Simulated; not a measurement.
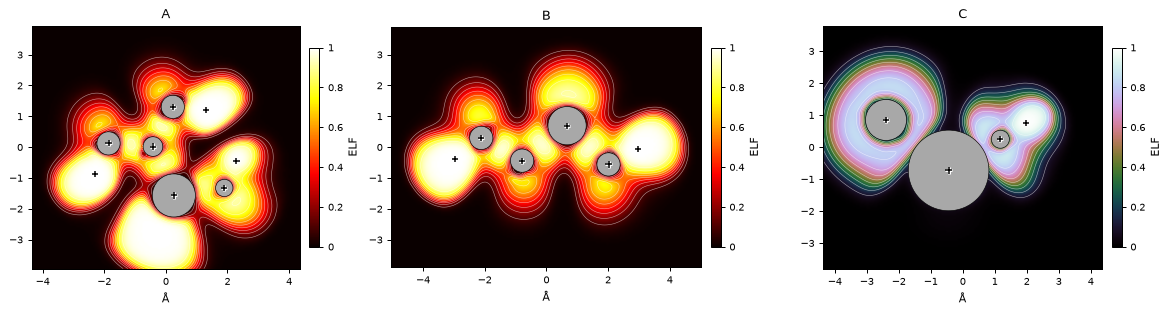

The electron localisation function of 3 systems, each on a plane through atoms (crosses mark nuclei in the plane; grey discs cover the cores).

The calculation used RKS PBE0-D4/def2-TZVPP.

System 1: C4H11P (SMILES CCP(C)C), the plane of atoms C2, P3 and C4. Geometry: PBE0-D4/def2-TZVP.

```xyz
16

C     0.7285    1.2271   -1.6812
C     0.7561   -0.0460   -0.8500
P    -0.8871   -0.4618   -0.1159
C    -0.3915   -1.9109    0.9020
C    -0.9763    0.8122    1.2085
H     1.6960    1.4112   -2.1547
H     0.4943    2.1007   -1.0681
H    -0.0252    1.1662   -2.4700
H     1.5078    0.0247   -0.0545
H     1.0378   -0.8967   -1.4794
H    -1.2272   -2.2147    1.5358
H    -0.1499   -2.7512    0.2475
H     0.4736   -1.6968    1.5371
H    -0.0630    0.8489    1.8107
H    -1.8220    0.5914    1.8635
H    -1.1517    1.7957    0.7687
```

System 2: BrF2HOZr, the plane of atoms O1, Zr2 and Br5. Geometry: PBE0-D4/def2-TZVP; core potentials replace the inner electrons of Zr.

```yaml
atoms:
  - { symbol: O, position_ang: [-0.9166, 0.9994, 0.4845] }
  - { symbol: Zr, position_ang: [0.2963, -0.3507, -0.0393] }
  - { symbol: F, position_ang: [1.9495, -0.0804, 0.8467] }
  - { symbol: F, position_ang: [-0.3951, -2.0403, 0.4691] }
  - { symbol: Br, position_ang: [0.6390, -0.2813, -2.5274] }
  - { symbol: H, position_ang: [-1.5311, 1.6894, 0.7202] }
```

System 3: C2H7NOSi, the plane of atoms C3, N2 and Si4. Geometry: PBE0-D4/def2-TZVP.

```yaml
atoms:
  - { symbol: C, position_ang: [-0.9877, -0.2923, 0.4408] }
  - { symbol: N, position_ang: [0.2941, 0.0584, -0.1136] }
  - { symbol: C, position_ang: [1.3507, -0.8231, 0.3331] }
  - { symbol: Si, position_ang: [0.7324, 1.3328, -1.1930] }
  - { symbol: O, position_ang: [-0.6832, 2.1387, -1.4868] }
  - { symbol: H, position_ang: [-1.7780, 0.3714, 0.0844] }
  - { symbol: H, position_ang: [-0.9778, -0.2335, 1.5365] }
  - { symbol: H, position_ang: [-1.2720, -1.3160, 0.1665] }
  - { symbol: H, position_ang: [1.4613, -0.7938, 1.4243] }
  - { symbol: H, position_ang: [2.3020, -0.5195, -0.1128] }
  - { symbol: H, position_ang: [1.1540, -1.8624, 0.0419] }
  - { symbol: H, position_ang: [-1.5187, 1.8843, -1.0873] }
```

> Match each panel to its system.

Panel A is system 3, C2H7NOSi: the plane holds C, N, Si, O and H. C–N (1.44 Å): the ELF peaks at about 0.90 between the atoms (a covalent bond). Panel B is system 1, C4H11P: the plane holds C, P and H. C–C (1.52 Å): the ELF peaks at about 0.95 between the atoms: localised, covalent bonding. Panel C is system 2, BrF2HOZr: the plane holds O, Zr, Br and H. Zr–O (1.89 Å): the ELF peaks at about 0.80 in the valence shell of O, 0.5 Å from its nucleus, and drops to about 0.20 between the two atoms.

Cost: 3 timed runs behind this (PBE0-D4/def2-TZVPP single point; inputs of 6 to 16 atoms) needed 1.6 to 3.9 s of wall time each, on 4 threads of various Arm Neoverse and Intel Xeon processors. Launch command of the longest: `dft run in.yaml --threads 4 --pin off --events-out ev --progress --plain --max-ram 11315MiB`. The hosts were shared, and the program was a development build.
